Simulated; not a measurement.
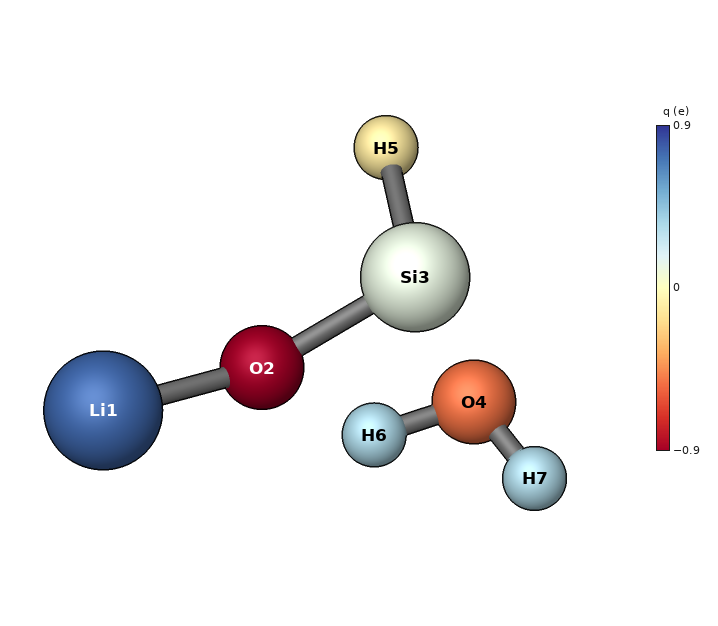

Atoms are coloured by their Mulliken charges. Computed geometry: PBE0-D4/def2-TZVP optimisation. No frequency run is at hand to confirm it as a minimum. Level of theory: RKS PBE0-D4/def2-TZVP.

> Which atom carries the highest charge (most positive or least negative)?

Li1 (0.75 e).

> And the lowest?

O2 (−0.90 e).

List the Mulliken charges.

```tsv
atom	value (e)
Li1	0.75
O2	−0.90
Si3	0.11
O4	−0.52
H5	−0.12
H6	0.34
H7	0.33
```

Mulliken values depend strongly on the basis set and can even reverse the polarity of a bond.

Cost: the PBE0-D4/def2-TZVP run behind this (7 atoms in its input) needed 21 s of wall time on 2 threads of Arm Neoverse V2. The host was shared, so the time is rough. The program was a development build.
